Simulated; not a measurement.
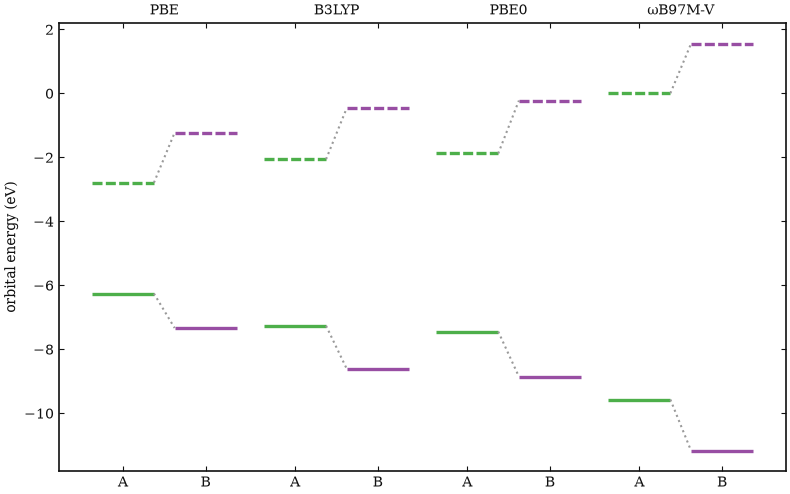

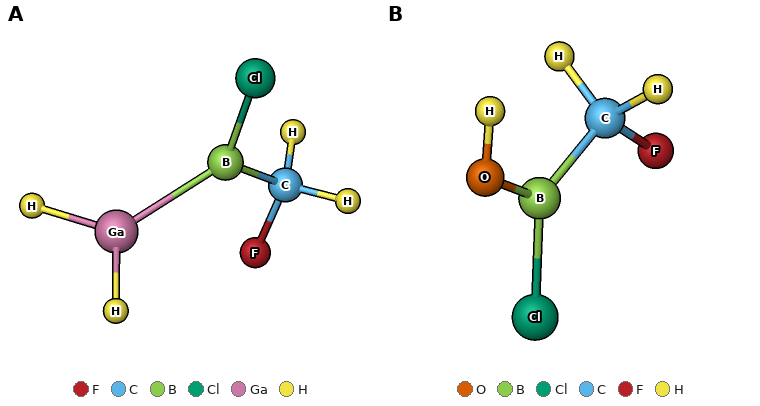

One change: A, CH₄BClFGa (SMILES FC[B](Cl)[GaH2]), becomes B, CH₃BClFO (SMILES OB(Cl)CF). GaH₂ on B is replaced by OH. HOMO (solid) and LUMO (dashed) computed in def2-TZVPP at PBE0-D4/def2-TZVP geometries, both minima by their frequencies, gas phase. Empty levels above zero depend strongly on the basis.

> What does the change do to HOMO and LUMO?

PBE: the HOMO falls by 1.08 eV, the LUMO rises by 1.56 eV, and the separation goes from 3.47 to 6.10 eV. B3LYP: the HOMO falls by 1.35 eV, the LUMO rises by 1.60 eV, and the separation goes from 5.21 to 8.16 eV. PBE0: the HOMO falls by 1.41 eV, the LUMO rises by 1.65 eV, and the separation goes from 5.57 to 8.63 eV. ωB97M-V: the HOMO falls by 1.60 eV, the LUMO rises by 1.55 eV, and the separation goes from 9.58 to 12.73 eV.

> Do the functionals agree on the effect?

They agree on the direction for both levels; the HOMO shift lies between −1.60 and −1.08 eV and the LUMO shift between 1.55 and 1.65 eV, while the separations themselves differ by up to 6.6 eV between functionals.

Note: one conformer of each flexible molecule.
